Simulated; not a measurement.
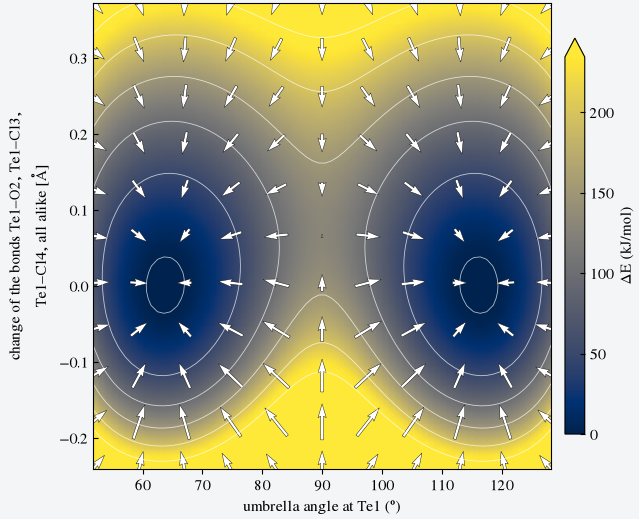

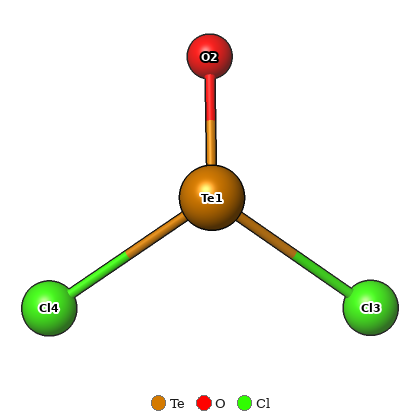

Energy landscape of TeOCl2. Coordinates scanned: (1) umbrella angle at Te1 (between each of its bonds and their common axis; 90 is planar); (2) change of the bonds Te1–O2, Te1–Cl3, Te1–Cl4, all alike. Nothing is relaxed (all other coordinates rigid). The grid has 11 × 11 points; 66 points were computed and 55 follow by symmetry. Points are written as (first, second). All energies are given in kJ/mol relative to the lowest grid point. All numbers below come from RKS PBE-D4/def2-TZVP.

Drawn: a smooth colour map with a few white contour lines, arrows along the force (downhill), their lengths compressed, one colour for all values above the top of the scale. Between grid points the surface is interpolated. The second picture is the structure at the lowest point.

### Describe this landscape.

The lowest grid point is at (67.0°, 0.004 Å); the map holds 2 wells of about this depth. It is the only kind of minimum in the scanned range. The highest grid point, (90.0°, −0.241 Å), lies 565 kJ/mol above the lowest. On the interpolated surface the easiest way out of the lowest well to a well of about the same depth near (113.0°, 0.004 Å) passes a barrier of about 135 kJ/mol, counted from the interpolated bottom of the well. Round the minimum the two coordinates are nearly uncoupled.

The input of one point:

```yaml
crystal:
  periodic: [false, false, false]
  atoms:
    - { symbol: Te, position_ang: [0.153793, 0.002019, 0.733883] }
    - { symbol: O, position_ang: [1.776935, -0.019856, 1.50794] }
    - { symbol: Cl, position_ang: [-1.064127, 1.863248, 1.601945] }
    - { symbol: Cl, position_ang: [-1.124428, -1.807308, 1.624678] }
basis:
  gaussian: { orbitals: def2-TZVP }
hamiltonian:
  xc: pbe
  dispersion: d4
output:
  forces: true
```

Each point was launched as `dft run input.yaml --threads 1 --pin off --max-ram 2560MiB --backend cpu --events-out ev --progress --plain --runs-dir out`. The whole map (66 points run) took 6.6 min on 1 thread of Arm Neoverse V2, with other jobs on the host.
